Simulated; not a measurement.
# Sn$_{3}$As: single-point calculation

The run: single-point calculation of Sn$_{3}$As (R-3c, 8 atoms in the cell). Method and program: DFT PBE, scalar-relativistic, plane waves, PAW, no spin polarisation.

The structure was made by swapping elements on the sites of another compound; it need not be a known phase. It belongs to a series of runs on one base structure; here: anti-AlF3 type (R-3c, No. 167). Figures and captions count atoms from 1; the log counts them from 0 in places.

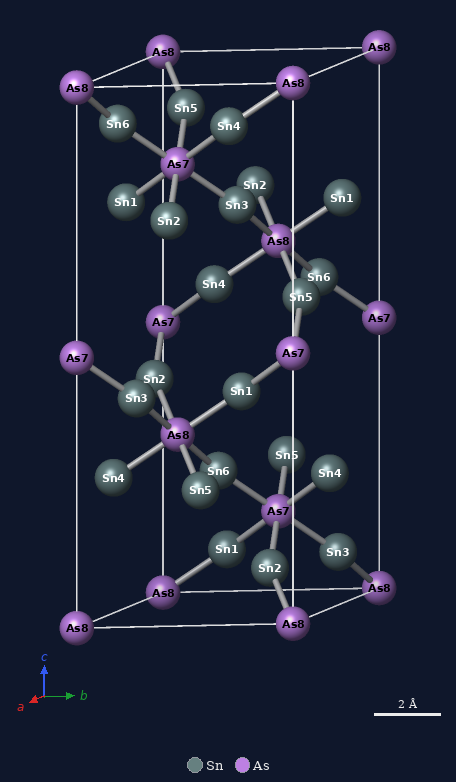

Figure 1. The structure as given in the input (ball-and-stick view of the cell 3 times as large as that of the calculation, set on its symmetry axes, seen slightly off an axis; atoms are numbered from 1 in the order of the input). Near neighbours in the crystal (not all of them lie inside the picture): Sn has 2 As at 2.43 Å; As has 6 Sn at 2.43 Å.

The input
```yaml
crystal:
  lattice:
    - [3.3335954401, 1.9246522246, 5.6100538641]
    - [-3.3335954401, 1.9246522246, 5.6100538641]
    - [0.0, -3.8493044493, 5.6100538641]
  atoms:
    - { symbol: Sn, position: [0.1775, 0.3225, 0.75] }
    - { symbol: Sn, position: [0.75, 0.1775, 0.3225] }
    - { symbol: Sn, position: [0.3225, 0.75, 0.1775] }
    - { symbol: Sn, position: [0.8225, 0.6775, 0.25] }
    - { symbol: Sn, position: [0.25, 0.8225, 0.6775] }
    - { symbol: Sn, position: [0.6775, 0.25, 0.8225] }
    - { symbol: As, position: [0.5, 0.5, 0.5] }
    - { symbol: As, position: [0.0, 0.0, 0.0] }
basis:
  ecutwfc: 420
kpoints:
  mp_grid: { grid: [3, 3, 3] }
hamiltonian:
  xc: pbe
scf:
  occupations: { method: gaussian, width: 0.1 }
  lower_state_search: "off"
output:
  forces: true
  stress: true
  eigenvalues: true
```

Command:
```bash
dft run input.yaml --threads 1 --pin off --max-ram 2560MiB --backend cpu --events-out ev --progress --plain --runs-dir out
```

Output
```
Engine: dft, aarch64-unknown-linux-gnu
Pseudopotentials: kind: paw
Pseudopotential: Sn, paw, valence charge 14, recommended cutoff 420 eV (normal), Sn.paw
Pseudopotential: As, paw, valence charge 15, recommended cutoff 420 eV (normal), As.paw
Functional definition: PBE
  parameter kappa = 0.804
  parameter beta = 0.06672455060314922
  exchange = pbe_x(kappa = kappa, mu = beta*pi^2/3)
  correlation = pbe_c(beta = beta)
Crystal: 8 atoms, lattice volume = 215.965 Å³
Basis set: ecut = 420 eV, 4219 PW (Γ), exchange–correlation on 96×96×96 points (8 copies of the dense FFT grid, shifted against one another)
Bands: 69, of which v1, the nominal top of the filled ones, is band 57 counted from 1 (56 counted from 0)
Symmetry: 12 space group operations
Space group: R-3c (ITA 167), of the structure as read, at distance tolerance 6.0e-5 Å
k-points: 6 of 27
Non-local potential: Sn, projectors of the file, l = 0: 2, l = 1: 2, l = 2: 2, l = 3: 2
Non-local potential: As, projectors of the file, l = 0: 2, l = 1: 2, l = 2: 3, l = 3: 1
PAW form: soft (Blöchl's): semilocal exchange-correlation on the pseudo side does not see the compensation charge
PAW one-centre angular grid: Sn, 590 points (default); XC on 64 Gauss nodes
PAW one-centre angular grid: As, 590 points (default); XC on 64 Gauss nodes
Initial density: superposition of atomic densities (neutral atoms: chi_scale 0, normalization atom), corrected by the library's trained network
Initial wavefunctions: pseudopotential atomic-orbital guess
Functional: x = pbe(κ = 0.804, μ = 0.2195149727645171), c = pbe(β = 0.06672455060314922)
SCF iter   1: F=—  HF=-45845.935642 eV  |F-HF|=—  |Δ(HF+E_count)|=         —  Δρ=3.35e-3  dr2=3.84e-2  ethr=1.77e-3  ⟨swp⟩=8.7  Hψ=1832  notcnv=0  defer=2
preconditioner: auto → LDOS  [metal: Δε(μ)=0.036 eV  Ē_g=18.597 eV  σ=0.100 eV  W_gap=0.19  n_scr=58 (ndim 8)  ℏωp=24.5 eV  f_vac=0.050  D(μ)=13.48/eV (n_scr^D=138)  β→1.0]
SCF iter   2: F=—  HF=-45845.931140 eV  |F-HF|=—  |Δ(HF+E_count)|=   4.50e-3  Δρ=1.88e-3  dr2=8.11e-3  ethr=3.37e-5  ⟨swp⟩=2.0  Hψ=811  notcnv=0  defer=10
SCF iter   3: F=—  HF=-45845.929774 eV  |F-HF|=—  |Δ(HF+E_count)|=   1.37e-3  Δρ=8.27e-4  dr2=2.35e-3  ethr=7.12e-6  ⟨swp⟩=2.0  Hψ=737  notcnv=0  defer=10
SCF iter   4: F=—  HF=-45845.929174 eV  |F-HF|=—  |Δ(HF+E_count)|=   6.00e-4  Δρ=3.45e-4  dr2=4.84e-4  ethr=2.06e-6  ⟨swp⟩=2.7  Hψ=750  notcnv=0  defer=10
SCF iter   5: F=—  HF=-45845.929072 eV  |F-HF|=—  |Δ(HF+E_count)|=   1.02e-4  Δρ=1.30e-4  dr2=7.32e-5  ethr=4.25e-7  ⟨swp⟩=2.0  Hψ=664  notcnv=0  defer=10
SCF iter   6: F=—  HF=-45845.929012 eV  |F-HF|=—  |Δ(HF+E_count)|=   6.05e-5  Δρ=3.68e-5  dr2=5.94e-6  ethr=6.42e-8  ⟨swp⟩=3.0  Hψ=803  notcnv=0  defer=10
SCF iter   7: F=—  HF=-45845.929011 eV  |F-HF|=—  |Δ(HF+E_count)|=   2.42e-7  Δρ=8.94e-6  dr2=3.63e-7  ethr=5.21e-9  ⟨swp⟩=2.0  Hψ=484  notcnv=0  defer=10
SCF iter   8: F=-45845.929011 eV  HF=-45845.929011 eV  |F-HF|=5.85e-9  |Δ(HF+E_count)|=   3.22e-8  Δρ=2.18e-6  dr2=9.14e-9  ethr=8.77e-11  ⟨swp⟩=11.0  Hψ=1936  notcnv=0
SCF 1 converged in 8 iterations: F = -45845.929011 eV  dr2 = 9.14e-9
  greatest PAW one-centre occupation: 0.999 electrons in one spin orbital (limit 2), on the As atom at site 7 (counted from 0), in its partial waves of l = 2
SCF converged after 8 iterations
Free energy (F): -45845.929011 eV
Harris-Foulkes:  -45845.929011 eV  (|F-HF|=5.85e-9)
Internal energy: -45845.856878 eV  (E = F + TS)
E sigma→0 (E₀):  -45845.892945 eV
Entropy (-TS):   -0.072133 eV (-9.017 meV/atom)
Fermi energy:    10.248916 eV
--- Per-component energies (eV) ---
  E_band       = -1072.181933
  E_kinetic    = 1359.410921
  E_local      = -11508.245811  (includes V_loc(G=0)·N_el)
  E_nonlocal   = -1534.593101
  E_hartree    = 6507.969581
  E_xc         = -2470.384312
  E_vxc        = -755.549612  (∫ρ·V_xc dr)
  E_paw        = -28477.882611  (= ΣΔE_a)
  E_vpaw       = -1649.149354  (= ΣTr[D̂ρ^β])
  E_aug_tail   = 0.000015  (compensation charges beyond the density's cutoff)
  E_ewald      = -9722.131560
  E_smearing   = -0.072133  (= −TS)
  E_closure    = -0.000000  (closes the sum)
  Σ components = -45845.929011   (vs F -45845.929011, Δ=0.00e0)
--- Forces (eV/Å), atoms counted from 1 ---
  atom   1  Sn    -2.03507536    -0.00000000     0.00000000
  atom   2  Sn     1.01753768    -1.76242696    -0.00000000
  atom   3  Sn     1.01753768     1.76242696     0.00000000
  atom   4  Sn     2.03507536     0.00000000    -0.00000000
  atom   5  Sn    -1.01753768     1.76242696     0.00000000
  atom   6  Sn    -1.01753768    -1.76242696    -0.00000000
  atom   7  As     0.00000000     0.00000000    -0.00000000
  atom   8  As     0.00000000     0.00000000     0.00000000
  max |Σ_I F_I| component: 4.44e-16 eV/Å
--- Stress (GPa, compression-positive) ---
       27.228515      -0.000000       0.000000
       -0.000000      27.228515      -0.000000
        0.000000      -0.000000      27.441066
  P = ⅓ Tr σ = 27.2994 GPa (272.994 kbar)
--- Band table (eV; the first three rows and the last of 6) ---
  k-point 0: bands = ["-26.3112", "-26.3112", "-26.3040", "-26.3040", "-26.2650", "-26.2642", "-26.2630", "-26.2630", "-26.2622", "-26.2622", "-12.0926", "-11.8510", "-11.8510", "-11.8337", "-11.7358", "-11.7358", "-11.7343", "-11.7142", "-11.7142", "-11.6710", "-11.6596", "-11.6596", "-11.6530", "-11.6502", "-11.6502", "-11.6169", "-11.5851", "-11.5851", "-11.5801", "-11.5557", "-11.5557", "-11.5452", "-11.5452", "-11.5373", "-11.5359", "-11.5359", "-11.5357", "-11.5114", "-11.5114", "-11.5013", "-4.3406", "-3.5595", "1.2846", "1.3518", "1.3518", "3.7145", "3.7145", "3.7862", "4.3188", "4.3188", "5.0593", "6.7321", "6.9856", "6.9856", "10.3622", "11.6023", "11.6023", "12.0875", "12.4373", "12.4373", "12.5320", "12.5320", "12.9608", "13.2990", "13.2990", "13.9142", "14.3374", "14.3374", "14.5251"]
  k-point 1: bands = ["-26.3094", "-26.3094", "-26.3058", "-26.3058", "-26.2648", "-26.2644", "-26.2628", "-26.2628", "-26.2624", "-26.2624", "-12.0361", "-11.9141", "-11.8184", "-11.8143", "-11.7538", "-11.7485", "-11.7266", "-11.7112", "-11.7083", "-11.6955", "-11.6724", "-11.6716", "-11.6361", "-11.6351", "-11.6285", "-11.6052", "-11.5916", "-11.5895", "-11.5765", "-11.5727", "-11.5621", "-11.5526", "-11.5464", "-11.5384", "-11.5359", "-11.5344", "-11.5289", "-11.5272", "-11.5097", "-11.5038", "-4.1544", "-3.7621", "1.5284", "1.5558", "1.5666", "2.3842", "2.3842", "2.4617", "6.2953", "6.3126", "7.1015", "7.6159", "7.8879", "8.0493", "8.9762", "9.0520", "9.9820", "10.1886", "10.4855", "10.5933", "12.2314", "12.6257", "12.7117", "13.7451", "13.8667", "14.0645", "14.4901", "15.1864", "15.1934"]
  k-point 2: bands = ["-26.3112", "-26.3076", "-26.3076", "-26.3040", "-26.2648", "-26.2644", "-26.2628", "-26.2627", "-26.2625", "-26.2623", "-12.0241", "-11.8711", "-11.8405", "-11.8315", "-11.7867", "-11.7360", "-11.7196", "-11.7020", "-11.6984", "-11.6848", "-11.6627", "-11.6570", "-11.6488", "-11.6479", "-11.6356", "-11.6116", "-11.6045", "-11.5810", "-11.5798", "-11.5627", "-11.5572", "-11.5524", "-11.5503", "-11.5419", "-11.5418", "-11.5349", "-11.5255", "-11.5248", "-11.5243", "-11.5077", "-4.1357", "-3.7409", "0.9914", "0.9933", "1.0521", "2.9902", "3.9838", "4.0468", "4.4991", "5.0595", "6.6646", "7.2084", "8.1721", "8.5026", "9.6522", "10.1701", "10.2434", "10.3103", "10.3206", "11.9283", "12.1751", "12.3361", "12.4823", "12.6978", "13.0922", "13.3102", "13.8657", "14.4198", "14.5984"]
  k-point 5: bands = ["-26.3094", "-26.3094", "-26.3058", "-26.3058", "-26.2646", "-26.2646", "-26.2627", "-26.2626", "-26.2625", "-26.2625", "-11.9564", "-11.9539", "-11.8254", "-11.8063", "-11.7816", "-11.7558", "-11.7203", "-11.7167", "-11.6818", "-11.6703", "-11.6693", "-11.6558", "-11.6469", "-11.6423", "-11.6321", "-11.6190", "-11.6006", "-11.5835", "-11.5709", "-11.5699", "-11.5611", "-11.5521", "-11.5462", "-11.5444", "-11.5442", "-11.5411", "-11.5369", "-11.5317", "-11.5169", "-11.5152", "-3.9449", "-3.9412", "0.7085", "1.2677", "1.2988", "2.6755", "2.7553", "4.2887", "5.0295", "6.4094", "7.1435", "7.7552", "7.9801", "8.2168", "9.3301", "9.8562", "10.1893", "10.4354", "10.5629", "10.5974", "10.7672", "11.9105", "12.3117", "12.9638", "13.1771", "13.1906", "13.8609", "15.5702", "15.6808"]
```

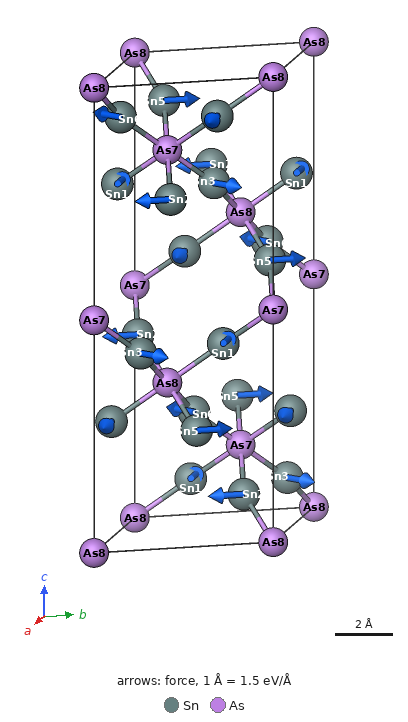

Figure 2. Forces on the atoms as blue arrows (ball-and-stick view of the cell 3 times as large as that of the calculation, set on its symmetry axes, seen slightly off an axis; atoms are numbered from 1 in the order of the input). The largest act on all 6 Sn atoms (2.04 eV/Å). The geometry is not a stationary point of this energy.

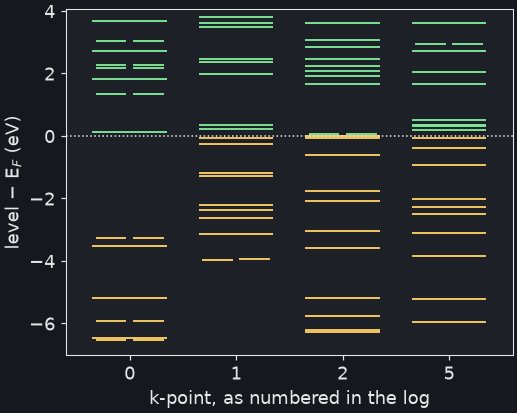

Figure 3. Kohn–Sham levels near the Fermi level (dotted) at the few k-points that the log prints; levels within 0.02 eV of each other stand side by side. The system is metallic on the full mesh.

Results in brief

| quantity | value |
| --- | --- |
| outcome | converged |
| space group (tolerance 0.01 Å) | R-3c (167) |
| electrons treated | 114 |
| free energy | −45845.9290 eV |
| Fermi energy | 10.249 eV |
| gap on the k-point mesh | none (metallic) |
| pressure | 27.30 GPa |
| largest force (length of the vector) | 2.035 eV/Å |
| hardware | 1 thread of Arm Neoverse V1, 24 GiB of memory available, shared host |
| wall time | 7.9 s |
| peak memory | 0.49 GiB |

Notes

The cell is under a pressure of 27 GPa at this level, so it is not at its equilibrium volume.
